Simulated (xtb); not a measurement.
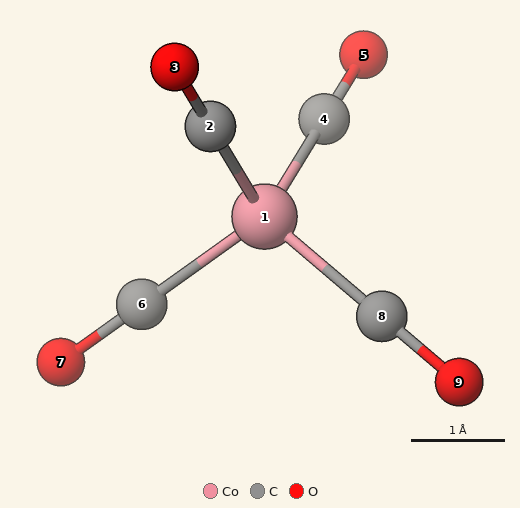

The starting structure (ball-and-stick view, seen at a tilt; atoms are numbered from 1 in the order of the input). Sticks mark near contacts.

## C$_{4}$CoO$_{4}$ (charge −1): geometry relaxation (part 1 of 2)

- system: C$_{4}$CoO$_{4}$, charge −1
- method: GFN2-xTB, GBSA solvent dmso (xtb 6.7.1)

The geometry was optimised with GFN2-xTB.

### Input (struc.xyz)
```
9
start
Co    -0.000380     0.000257    -0.000059
C     -0.000226    -0.008943     1.767093
O      0.000361    -0.013757     2.931013
C      1.666295    -0.007935    -0.587395
O      2.764371    -0.015328    -0.973277
C     -0.826288     1.451171    -0.579473
O     -1.370763     2.406812    -0.960297
C     -0.840579    -1.433864    -0.600295
O     -1.392792    -2.378412    -0.997309
```

### File .CHRG
```
-1
```

### File .UHF
```
0
```

### File xtb.inp
```
$gbsa
   gbsagrid=tight
$end
```

Machine: 1 thread of Intel Xeon @ 2.70GHz, 189 GiB of memory available, shared host.

Run as:
```bash
xtb struc.xyz --gbsa dmso -o --gfn 2 --input xtb.inp > out.txt 2> xtb.err
```

### The program's output
```
* xtb version 6.7.1
   ID    Z sym.   atoms
    1   27 Co     1
    2    6 C      2, 4, 6, 8
    3    8 O      3, 5, 7, 9

           -------------------------------------------------
          |                Calculation Setup                |
           -------------------------------------------------

          program call               : xtb struc.xyz --gbsa dmso -o --gfn 2 --input xtb.inp
          coordinate file            : struc.xyz
          omp threads                :                     1

           -------------------------------------------------
          |                 G F N 2 - x T B                 |
           -------------------------------------------------

      * Hamiltonian:
        H0-scaling (s, p, d)           1.850000    2.230000    2.230000
        zeta-weighting                 0.500000
      * Dispersion:
        s8                             2.700000
        a1                             0.520000
        a2                             5.000000
        s9                             5.000000
      * Repulsion:
        kExp                           1.500000    1.000000
        rExp                           1.000000
      * Coulomb:
        alpha                          2.000000
        third order                    shell-resolved
        anisotropic                    true
        a3                             3.000000
        a5                             4.000000
        cn-shift                       1.200000
        cn-exp                         4.000000
        max-rad                        5.000000

      * Solvation model:               GBSA
        Solvent                        dmso
        Parameter file                 internal GFN2-xTB/GBSA
        Dielectric constant                4.6680E+01
        Reference state                gsolv [1 M gas/solution]
        Free energy shift                  5.1617E-03 Eh       3.2390E+00 kcal/mol
        Temperature                        2.9815E+02 K
        Density                            1.1000E+00 kg/L
        Solvent mass                       7.8130E+01 g/mol
        Interaction kernel             Still
        Born radius scaling (c1)           1.6395E+00
        Born radii integrator          GBOBC
        Born offset                        2.2292E-03 a0       4.2127E-03 AA
        H-bond correction              true
        Ion screening                  false
        Surface tension                    1.0000E-05 Eh       1.5569E+01 dyn/cm
        Grid points                               974 per atom

          ...................................................
          :                      SETUP                      :
          :.................................................:
          :  # basis functions                  42          :
          :  # atomic orbitals                  41          :
          :  # shells                           19          :
          :  # electrons                        50          :
          :  max. iterations                   250          :
          :  Hamiltonian                  GFN2-xTB          :
          :  restarted?                      false          :
          :  GBSA solvation                   true          :
          :  PC potential                    false          :
          :  electronic temp.          300.0000000     K    :
          :  accuracy                    1.0000000          :
          :  -> integral cutoff          0.2500000E+02      :
          :  -> integral neglect         0.1000000E-07      :
          :  -> SCF convergence          0.1000000E-05 Eh   :
          :  -> wf. convergence          0.1000000E-03 e    :
          :  Broyden damping             0.4000000          :
          :  net charge                         -1          :
          :  unpaired electrons                  0          :
          ...................................................

 iter      E             dE          RMSdq      gap      omega  full diag
   1    -28.6788936 -0.286789E+02  0.128E+01    4.67       0.0  T
   2    -28.8818331 -0.202940E+00  0.632E+00    2.37       1.0  T
   3    -28.9637000 -0.818669E-01  0.501E+00    3.42       1.0  T
   4    -28.9917866 -0.280866E-01  0.192E+00    2.67       1.0  T
   5    -29.0119657 -0.201791E-01  0.204E-01    2.92       1.0  T
   6    -29.0119748 -0.907677E-05  0.886E-02    2.94       1.0  T
   7    -29.0119776 -0.275292E-05  0.109E-01    2.92       1.0  T
   8    -29.0120157 -0.381115E-04  0.487E-02    2.93       1.0  T
   9    -29.0120236 -0.789514E-05  0.708E-03    2.93       4.7  T
  10    -29.0120239 -0.382904E-06  0.208E-03    2.93      16.0  T
  11    -29.0120239 -0.120585E-08  0.196E-03    2.93      17.0  T
  12    -29.0120240 -0.142631E-07  0.267E-04    2.93     124.7  T
  13    -29.0120240 -0.270550E-09  0.158E-05    2.93    2111.5  T

   *** convergence criteria satisfied after 13 iterations ***

         #    Occupation            Energy/Eh            Energy/eV
      -------------------------------------------------------------
         1        2.0000           -0.7352097             -20.0061
       ...           ...                  ...                  ...
        19        2.0000           -0.4566593             -12.4263
        20        2.0000           -0.4565916             -12.4245
        21        2.0000           -0.3585687              -9.7572
        22        2.0000           -0.3585331              -9.7562
        23        2.0000           -0.3414855              -9.2923
        24        2.0000           -0.3414726              -9.2919
        25        2.0000           -0.3414573              -9.2915 (HOMO)
        26                         -0.2336552              -6.3581 (LUMO)
        27                         -0.2336462              -6.3578
        28                         -0.2335937              -6.3564
        29                         -0.2207809              -6.0078
        30                         -0.2207498              -6.0069
       ...                                ...                  ...
        41                          0.8516922              23.1757
      -------------------------------------------------------------
                  HL-Gap            0.1078021 Eh            2.9334 eV
             Fermi-level           -0.2875562 Eh           -7.8248 eV

 SCC (total)                   0 d,  0 h,  0 min,  0.009 sec
 SCC setup                      ...        0 min,  0.000 sec (  4.004%)
 Dispersion                     ...        0 min,  0.000 sec (  0.551%)
 classical contributions        ...        0 min,  0.000 sec (  0.114%)
 integral evaluation            ...        0 min,  0.001 sec ( 14.382%)
 iterations                     ...        0 min,  0.005 sec ( 52.641%)
 molecular gradient             ...        0 min,  0.002 sec ( 27.420%)
 printout                       ...        0 min,  0.000 sec (  0.805%)

         :::::::::::::::::::::::::::::::::::::::::::::::::::::
         ::                     SUMMARY                     ::
         :::::::::::::::::::::::::::::::::::::::::::::::::::::
         :: total energy             -28.734117505808 Eh    ::
         :: total w/o Gsasa/hb       -28.727100560248 Eh    ::
         :: gradient norm              0.006164626351 Eh/a0 ::
         :: HOMO-LUMO gap              2.933445714427 eV    ::
         ::.................................................::
         :: SCC energy               -29.011998713590 Eh    ::
         :: -> isotropic ES            0.092396354598 Eh    ::
         :: -> anisotropic ES          0.014465862319 Eh    ::
         :: -> anisotropic XC          0.005686906491 Eh    ::
         :: -> dispersion             -0.007486602405 Eh    ::
         :: -> Gsolv                  -0.073649011475 Eh    ::
         ::    -> Gelec               -0.066632065916 Eh    ::
         ::    -> Gsasa               -0.012178683705 Eh    ::
         ::    -> Ghb                  0.000000000000 Eh    ::
         ::    -> Gshift               0.005161738145 Eh    ::
         :: repulsion energy           0.277881207782 Eh    ::
         :: add. restraining           0.000000000000 Eh    ::
         :: total charge              -1.000000000000 e     ::
         :::::::::::::::::::::::::::::::::::::::::::::::::::::

      -----------------------------------------------------------
     |                   =====================                   |
     |                        A N C O P T                        |
     |                   =====================                   |
     |               Approximate Normal Coordinate               |
     |                Rational Function Optimizer                |
      -----------------------------------------------------------
      -----------------------------------------------------------
     |                   =====================                   |
     |                        A N C O P T                        |
     |                   =====================                   |
     |               Approximate Normal Coordinate               |
     |                Rational Function Optimizer                |
      -----------------------------------------------------------

          ...................................................
          :                      SETUP                      :
          :.................................................:
          :   optimization level            normal          :
          :   max. optcycles                   200          :
          :   ANC micro-cycles                  20          :
          :   degrees of freedom                21          :
          :.................................................:
          :   RF solver                   davidson          :
          :   write xtbopt.log                true          :
          :   linear?                        false          :
          :   energy convergence         0.5000000E-05 Eh   :
          :   grad. convergence          0.1000000E-02 Eh/α :
          :   maxmium RF displ.          1.0000000          :
          :   Hlow (freq-cutoff)         0.1000000E-01      :
          :   Hmax (freq-cutoff)         5.0000000          :
          :   S6 in model hess.         20.0000000          :
          ...................................................

generating ANC from exact Hessian ...
Using Lindh-Hessian (1995)
 Shifting diagonal of input Hessian by    9.8686787244018099E-003
 Lowest  eigenvalues of input Hessian
    0.000000    0.000000    0.000000    0.000000    0.000000    0.000000
    0.010000    0.010051    0.010284    0.010639    0.020462    0.028616
    0.038937    0.051209    0.055816    0.210059    0.299189    0.301298
 Highest eigenvalues
    0.840440    0.879913    2.329176    2.426969    2.429776    2.431420

........................................................................
.............................. CYCLE    1 ..............................
........................................................................

 iter      E             dE          RMSdq      gap      omega  full diag
   1    -29.0120240 -0.290120E+02  0.519E-06    2.93       0.0  T
   2    -29.0120240 -0.710543E-14  0.314E-06    2.93   10601.5  T
   3    -29.0120240 -0.888178E-13  0.154E-06    2.93   21697.3  T
     SCC iter.                  ...        0 min,  0.002 sec
     gradient                   ...        0 min,  0.003 sec
 * total energy  :   -28.7341175 Eh     change       -0.1385558E-11 Eh
   gradient norm :     0.0061642 Eh/α   predicted     0.0000000E+00 (-100.00%)
   displ. norm   :     0.0056084 α      lambda       -0.2025565E-04
   maximum displ.:     0.0044903 α      in ANC's #10, #18, #1, ...

........................................................................
.............................. CYCLE    2 ..............................
........................................................................

 iter      E             dE          RMSdq      gap      omega  full diag
   1    -29.0140025 -0.290140E+02  0.370E-02    2.94       0.0  T
   2    -29.0140029 -0.405846E-06  0.363E-02    2.94       1.0  T
   3    -29.0140098 -0.693515E-05  0.599E-03    2.94       5.6  T
   4    -29.0140098  0.175740E-07  0.180E-03    2.94      18.5  T
   5    -29.0140098 -0.254322E-07  0.455E-04    2.94      73.3  T
   6    -29.0140098 -0.177526E-09  0.199E-04    2.94     167.9  T
     SCC iter.                  ...        0 min,  0.002 sec
     gradient                   ...        0 min,  0.003 sec
 * total energy  :   -28.7341280 Eh     change       -0.1046994E-04 Eh
   gradient norm :     0.0002264 Eh/α   predicted    -0.1012838E-04 (  -3.26%)
   displ. norm   :     0.0083925 α      lambda       -0.5652756E-06
   maximum displ.:     0.0069982 α      in ANC's #1, #3, #8, ...

........................................................................
.............................. CYCLE    3 ..............................
........................................................................

 iter      E             dE          RMSdq      gap      omega  full diag
   1    -29.0142342 -0.290142E+02  0.260E-02    2.94       0.0  T
   2    -29.0142342 -0.125047E-07  0.150E-02    2.94       2.2  T
   3    -29.0142337  0.504753E-06  0.914E-03    2.94       3.6  T
   4    -29.0142343 -0.576229E-06  0.678E-04    2.94      49.2  T
   5    -29.0142343  0.294374E-09  0.453E-04    2.94      73.6  T
     SCC iter.                  ...        0 min,  0.002 sec
     gradient                   ...        0 min,  0.003 sec
 * total energy  :   -28.7341268 Eh     change        0.1221017E-05 Eh
   gradient norm :     0.0006824 Eh/α   predicted    -0.2818122E-06 (-123.08%)
   displ. norm   :     0.0065348 α      lambda       -0.1782759E-05
   maximum displ.:     0.0054964 α      in ANC's #1, #3, #8, ...

........................................................................
.............................. CYCLE    4 ..............................
........................................................................

 iter      E             dE          RMSdq      gap      omega  full diag
   1    -29.0141585 -0.290142E+02  0.212E-02    2.94       0.0  T
   2    -29.0141586 -0.660929E-08  0.122E-02    2.94       2.7  T
   3    -29.0141582  0.364975E-06  0.690E-03    2.94       4.8  T
   4    -29.0141586 -0.408015E-06  0.563E-04    2.94      59.3  T
   5    -29.0141586  0.179732E-09  0.355E-04    2.94      93.8  T
     SCC iter.                  ...        0 min,  0.002 sec
     gradient                   ...        0 min,  0.003 sec
 * total energy  :   -28.7341281 Eh     change       -0.1350244E-05 Eh
   gradient norm :     0.0001134 Eh/α   predicted    -0.8913864E-06 ( -33.98%)
   displ. norm   :     0.0013906 α      lambda       -0.2666206E-07
   maximum displ.:     0.0010604 α      in ANC's #5, #2, #7, ...

   *** GEOMETRY OPTIMIZATION CONVERGED AFTER 4 ITERATIONS ***

------------------------------------------------------------------------
 total energy gain   :        -0.0000106 Eh       -0.0067 kcal/mol
 total RMSD          :         0.0021386 a0        0.0011 Å
 total power (kW/mol):        -0.0069570 (step)   -1.0867 (real)
------------------------------------------------------------------------
```

Cost: the xtb run behind this (9 atoms in its input) took 0.07 s (wall time) on one thread of Intel Xeon at 2.7 GHz. The machine was shared with other jobs.
